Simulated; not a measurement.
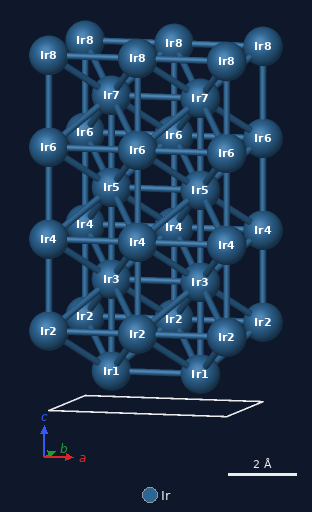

This is the input geometry for a relaxation of a slab of composition Ir (cut from the Fm-3m phase). The picture is a ball-and-stick view of the 2 × 1 repeat of the cell, outlined in the plane, without the vacuum, seen slightly off an axis.

The slab is the (1 1 0) face of Ir.

The calculation used DFT PBE, scalar-relativistic, plane waves, PAW.

Input file:
```yaml
crystal:
  lattice:
    - [2.7369673413, 0.0, 0.0]
    - [0.0, 3.8706563338, 0.0]
    - [0.0, 0.0, 24.5793856945]
  atoms:
    - { symbol: Ir, position: [0.5, 0.5, 0.3051337447] }
    - { symbol: Ir, position: [0.0, 0.0, 0.3608098177] }
    - { symbol: Ir, position: [0.5, 0.5, 0.4164858906] }
    - { symbol: Ir, position: [0.0, 0.0, 0.4721619635] }
    - { symbol: Ir, position: [0.5, 0.5, 0.5278380365] }
    - { symbol: Ir, position: [0.0, 0.0, 0.5835141094] }
    - { symbol: Ir, position: [0.5, 0.5, 0.6391901823] }
    - { symbol: Ir, position: [0.0, 0.0, 0.6948662553] }
basis:
  ecutwfc: 420
kpoints:
  mp_grid: { grid: [13, 9, 1] }
hamiltonian:
  xc: pbe
scf:
  occupations: { method: gaussian, width: 0.1 }
output:
  forces: true
  eigenvalues: true
  write_density: true
  write_potential: true
  elf: true
  volumetric_format: npy
relax:
  adjacent_minimum: "off"
  f_tol: 0.02
  max_steps: 60
efield:
  axis: 3
  dipole_correction: true
  ramp_width: 0.04
```

Run as
```bash
dft run input.yaml --threads 4 --pin off --max-ram 9216MiB --backend cpu --events-out ev --progress --plain --runs-dir out
```

Where does the relaxation end?

Answer. Over 4 geometry steps the energy falls by 0.284 eV per cell of the calculation. Largest force component: 1.6 eV/Å at the start, 0.013 eV/Å at the end. The largest moves relative to the structure's centre, 0.14 Å, are those of Ir1 and Ir8. Ir8 goes along the normal (−c). The lattice vectors keep their values. Among the contacts that change: Ir1–Ir3 2.737 → 2.624 Å, Ir1–Ir2 2.737 → 2.642 Å, Ir2–Ir4 2.737 → 2.821 Å, Ir3–Ir5 2.737 → 2.681 Å.

Final geometry:

```xyz
8
Lattice="2.7370 0.0000 0.0000 0.0000 3.8707 0.0000 0.0000 0.0000 24.5794" Properties=species:S:1:pos:R:3 pbc="T T T"
Ir    1.3685    1.9353    7.6435
Ir    0.0000    3.8707    8.8098
Ir    1.3685    1.9353   10.2676
Ir    0.0000    3.8707   11.6312
Ir    1.3685    1.9353   12.9482
Ir    0.0000    3.8707   14.3118
Ir    1.3685    1.9353   15.7695
Ir    0.0000    3.8707   16.9359
```

After the run, drawn alike:

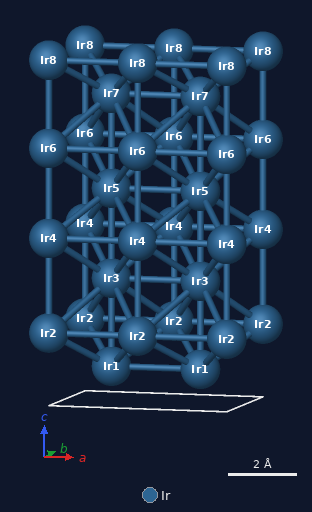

Run time: the PBE relaxation behind this (8 atoms in its input) took 2.2 min (wall time) on 4 threads of Arm Neoverse V1, with a peak memory of 1.1 GiB. The host was shared with other jobs. The program was a development build.
